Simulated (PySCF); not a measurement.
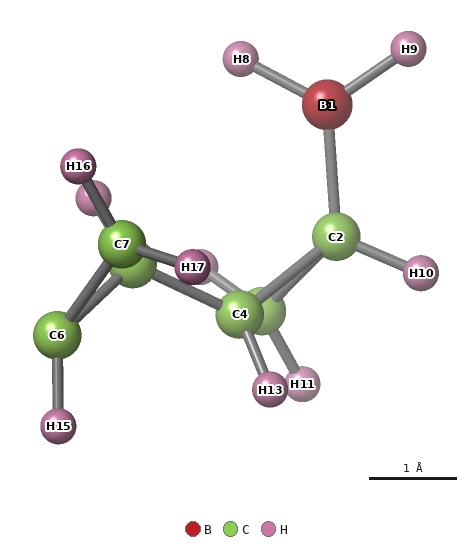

Figure 1. The structure as given in the input (ball-and-stick view, seen at a tilt; atoms are numbered from 1 in the order of the input). Bond lengths as drawn: B–C 1.54 Å, B–H 1.17 Å, C–C 1.46 to 1.54 Å and C–H 1.07 to 1.09 Å.

Run report: C6H10B, EPR calculation

C6H10B, multiplicity 2, computed with UKS B3LYP, pcH-1 on B C H, non-relativistic, mean-field spin-orbit, GIAO (PySCF 2.14.0).

It belongs to a series of runs on one base structure; here: H removed from sp3 C.

Output
```
UKS, coarse grid
  cycle   1  E = -259.32594839  |g| = 2.83e-01
  cycle   2  E = -259.32285767  |g| = 3.09e-01
  cycle   3  E = -259.37316017  |g| = 4.38e-02
  cycle   4  E = -259.37390623  |g| = 2.37e-02
  cycle   5  E = -259.37419940  |g| = 7.24e-03
  cycle   6  E = -259.37422965  |g| = 2.28e-03
  cycle   7  E = -259.37423328  |g| = 9.79e-04
UKS, final grid
  cycle   1  E = -259.37419777  |g| = 1.25e-03
  cycle   2  E = -259.37419688  |g| = 1.87e-03
  cycle   3  E = -259.37419858  |g| = 1.08e-04
  cycle   4  E = -259.37419858  |g| = 5.91e-05
  cycle   5  E = -259.37419859  |g| = 3.16e-05
  cycle   6  E = -259.37419859  |g| = 4.34e-06
E = -259.37419859 Eh   <S^2> = 0.7530 (exact 0.7500)
g shifts (ppm)      1          2          3
  rmc          -145       -145       -145
  gc             24         -4          1
  oz_so         -23        607        890
  total        -144        458        747
hyperfine (MHz)  atom isotope    a_iso     a_fc   dipolar eigenvalues
    0   11B      -0.25      -0.25     -0.52     -0.11      0.62
    1   13C       6.60       6.60     -1.82     -1.70      3.52
    2   13C      -0.71      -0.71     -0.44     -0.34      0.78
    3   13C      30.20      30.20     -2.56     -1.85      4.41
    4   13C     -16.61     -16.61     -4.93     -0.58      5.51
    5   13C     288.65     288.65    -74.54    -70.85    145.39
    6   13C     -21.11     -21.11     -5.75     -0.77      6.52
    7    1H       0.28       0.28     -1.11     -0.59      1.69
    8    1H       0.40       0.40     -0.63     -0.51      1.14
    9    1H       0.49       0.49     -1.41     -0.40      1.81
   10    1H       0.09       0.09     -0.89     -0.69      1.58
   11    1H       0.58       0.58     -1.27     -1.07      2.34
   12    1H      -1.49      -1.49     -3.74     -2.37      6.11
   13    1H      74.68      74.68     -6.49     -3.86     10.35
   14    1H     -13.19     -13.19    -33.30     -3.87     37.17
   15    1H      88.21      88.21     -6.54     -3.98     10.53
   16    1H      52.24      52.24     -5.75     -1.93      7.68
```

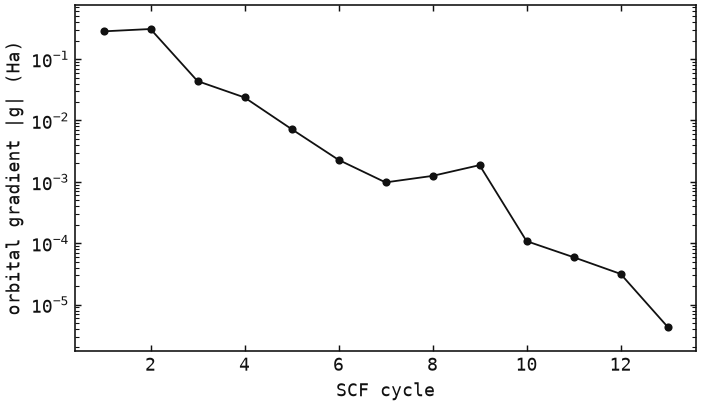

Figure 2. Convergence of the self-consistent field: orbital gradient |g| against the SCF cycle. All cycles printed in the log are drawn one after another.

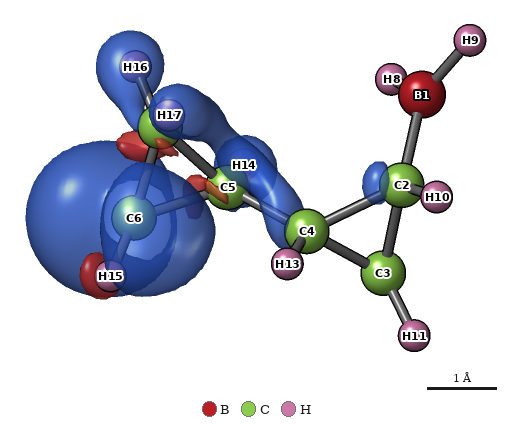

Figure 3. Isosurfaces of the spin density (α minus β) at +0.015 (blue) and −0.015 e/Å³ (red), seen face on. The unpaired spin (1 electron) lies mostly on C6 (about 0.7), in electrons by Hirshfeld's partition.

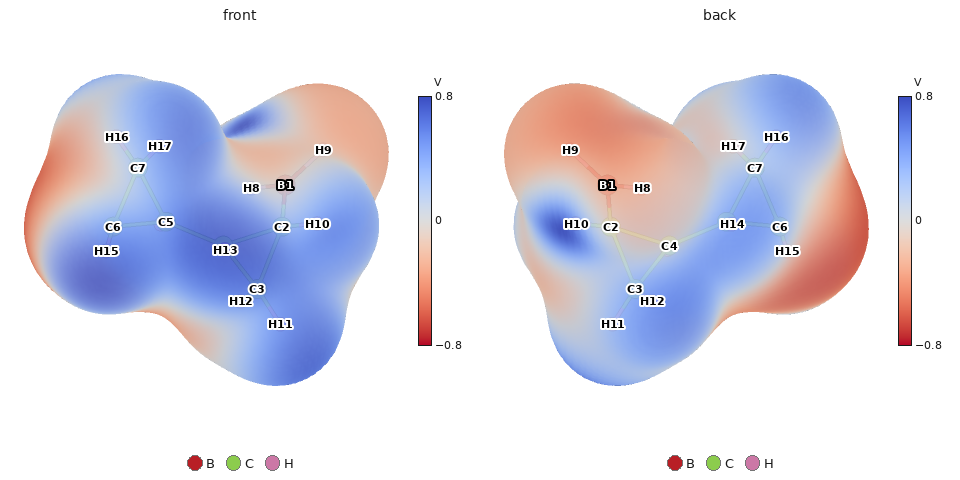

Figure 4. The molecular electrostatic potential painted on the density surface at 0.001 e/bohr³, seen at a tilt and from behind; red is negative and blue positive. A positive charge is drawn to the negative regions and a negative charge to the positive ones.

This output came from the following input.

The input
```
{"job": {"kind": "epr", "basis": "pcH-1"}, "charge": 0, "multiplicity": 2}
B     -1.608002    -0.461103     1.503919
C     -1.537638     0.133588     0.090480
C     -1.260836    -0.748975    -1.121103
C     -0.226414     0.226335    -0.711202
C      1.068840    -0.219781    -0.119179
C      2.332379     0.203119    -0.724899
C      1.996158     0.778267     0.575246
H     -0.987144    -1.409608     1.792400
H     -2.307095     0.029916     2.303553
H     -2.199149     0.966947    -0.128611
H     -1.836253    -0.564823    -2.016484
H     -1.071774    -1.794797    -0.931570
H     -0.131607     1.127983    -1.307964
H      1.023671    -1.200047     0.339874
H      2.516250     0.695003    -1.657700
H      2.501949     0.423787     1.462850
H      1.719667     1.826222     0.640480
```

The first line tells a small driver script what to run in PySCF; the rest is the geometry in Å.

Launch command:
```bash
OMP_NUM_THREADS=1 python <driver script> task.json out
```

Results in brief

| quantity | value |
| --- | --- |
| outcome | converged |
| total energy | −259.374199 hartree |
| ⟨S²⟩ | 0.753 |
| isotropic g | 2.0027 |
| hardware | 1 CPU thread, shared host |
| wall time | 63 s |
| peak memory | 1.1 GiB |

Hardware used: one thread of Arm Neoverse V1. The machine was shared with other jobs.
